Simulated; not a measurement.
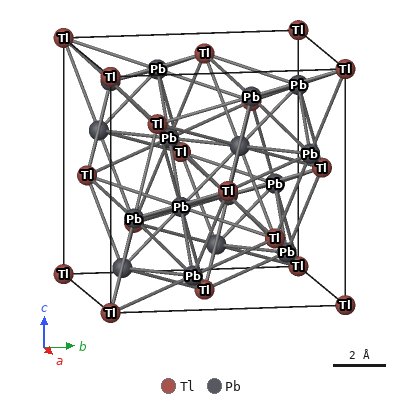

We look at a ball-and-stick model of the crystal slightly off an axis. The parallelepiped is the conventional unit cell.

TlPb2, cubic Laves phase (C15, MgCu₂ type), space group Fd-3m (No. 227), a = 9.370 Å, b = 9.370 Å, c = 9.370 Å, α = 90.00°, β = 90.00°, γ = 90.00°. The initial geometry was a structure type filled with these elements by a generator (whether the compound takes this form wasn't checked). Earlier steps of the study, as a rule a relaxation of our own, may have changed the cell and positions, so they can lie some per cent off the listed ones. A calculation with the program used it as input.

This one geometry was computed with an electronic-structure code (DFT, plane waves, PAW) at three levels of theory: PBE, r2SCAN and LDA.

Q: Which level gives the highest pressure at this volume, and what does that say about its equilibrium volume?

A: Highest: PBE (0.0 GPa), which points to the largest equilibrium volume. Lowest, with the smallest volume: LDA (-3.6 GPa). Levels within 0.5 GPa of each other can't be told apart.

Q: How does the band gap change with the level of theory?

A: All levels give a metal.

Q: Collect the results in a table.

A:
| level | cutoff (eV) | k-mesh of the run's cell | gap (eV) | pressure (GPa) |
| --- | --- | --- | --- | --- |
| PBE | 420 | 8×8×8 | metal | 0.0 |
| r2SCAN | 500 | 8×8×8 | metal | -1.0 |
| LDA | 420 | 8×8×8 | metal | -3.6 |

Gaps are taken on the k-mesh, the band path or extra points of each run.

Wall-clock times with 6 atoms in the input: PBE single point, 18 s; LDA single point, 18 s; r2SCAN single point, 29 s. They ran on 4 threads of Arm Neoverse V2. Launch command: `dft run input.yaml --threads 4 --pin off --max-ram 8192MiB --backend cpu --events-out ev --progress --plain --runs-dir out`. Each time covers all that its run computed. The hosts were shared with other jobs. The program was a development build.
